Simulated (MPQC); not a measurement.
**Two attempts at BHCl2 (SMILES [H]B(Cl)Cl)**

Aim: energy and forces of BHCl2 at UHF/6-31+G* (Cartesian functions).

The calculation is run with MPQC 2.3.1.

4 further runs of the same task are left out: 4 set aside as unsound or not needed.

### Step 1. Starting point

The species is BHCl2 (4 atoms), meant as a singlet with charge 0. SMILES: `[H]B(Cl)Cl`. The shape is that of a GFN2-xTB optimisation.

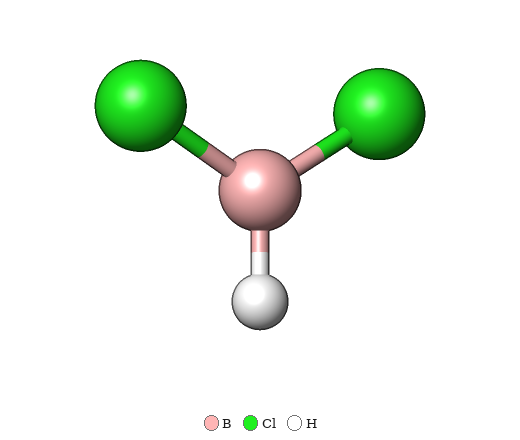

Viewed from a chosen angle; boron pink, chlorine green, hydrogen white.

### Step 2. The input as first written

input.in reads:

```
% BCl2H UHF
basis: 6-31+G*
method: UHF
symmetry: c1
checkpoint: no
memory: 1000000000
molecule: (bohr)
  B  -0.12712188 -0.21231073 0.00219208
  Cl 3.08665975 -0.27544648 0.02377275
  Cl -1.68854588 2.59897813 -0.03305131
  H  -0.12712188 -0.21231073 0.19116469
gradient: yes
```

Run with:

```bash
$ mpqc input.in > input.out
```

What it wrote:

```text
MPQC: Massively Parallel Quantum Chemistry
[...]
      USCF::init: total charge = 0
[...]
      iter     1 energy = -915.9130622620 delta = 5.25428e-01
[...]
  <S^2>      = -0.000000
  total scf energy = -927.0993979946
[...]
Value of the MolecularEnergy: -927.0993979946
  Gradient of the MolecularEnergy:
      1    -0.1322373267
      2    -0.2222297848
      3   123.0436945619
      4     0.0081818864
      5    -0.0152400539
      6     0.0164300406
      7    -0.0177093148
      8     0.0008481763
      9     0.0161469045
     10     0.1417647551
     11     0.2366216625
     12  -123.0762715070
[...]
      symmetry = c1
[...]
      nbasis = 67
[...]
    nalpha = 20
    nbeta = 20
[...]
```

It took 12 s on 1 thread of Intel Xeon at 2.50GHz (Skylake/Cascade Lake), shared host.

### Step 3. Reading the log

The program ended normally, but the settings are unsound, so its numbers aren't properties of the molecule.

What is wrong: two atoms lie on top of or far too near each other. As the program read them, the closest atoms are 0.10 Å apart, against 1.17 Å in the sound input.

### Step 4. Second attempt

job.in reads:

```
% BCl2H
molecule: (bohr)
  B   -0.12712188  -0.21231073   0.00219208
  Cl   3.08665975  -0.27544648   0.02377275
  Cl  -1.68854588   2.59897813  -0.03305131
  H   -1.27099200  -2.11122092   0.00708647
basis: 6-31+G*
checkpoint: no
memory: 1000000000
gradient: yes
method: UHF
symmetry: c1
optimize: no
```

Run with:

```bash
$ mpqc job.in > job.out
```

What it wrote:

```text
MPQC: Massively Parallel Quantum Chemistry
[...]
      USCF::init: total charge = 0
[...]
      iter     1 energy = -933.6479584912 delta = 5.20964e-01
[...]
  <S^2>      = -0.000000
  total scf energy = -944.3055209580
[...]
Value of the MolecularEnergy: -944.3055209580
  Gradient of the MolecularEnergy:
      1    0.0112092097
      2    0.0178821259
      3    0.0001074231
      4   -0.0289440675
      5    0.0033823521
      6   -0.0002771567
      7    0.0163293122
      8   -0.0236397574
      9    0.0002595588
     10    0.0014055456
     11    0.0023752795
     12   -0.0000898253
[...]
      symmetry = c1
[...]
      nbasis = 67
[...]
    nalpha = 20
    nbeta = 20
[...]
```

It took 9.6 s on 1 thread of Intel Xeon at 2.50GHz (Skylake/Cascade Lake), shared host.

### Step 5. What came out

At UHF/6-31+G* (Cartesian functions):

| quantity | value |
| --- | --- |
| total energy | -944.30552 Eh |
| largest force on an atom | 1.499 eV/Å |

**Reading.** The first attempt's energy was +468.202 eV off this one. The largest force is 1.50 eV/Å: the shape isn't a stationary point for this species at this level.
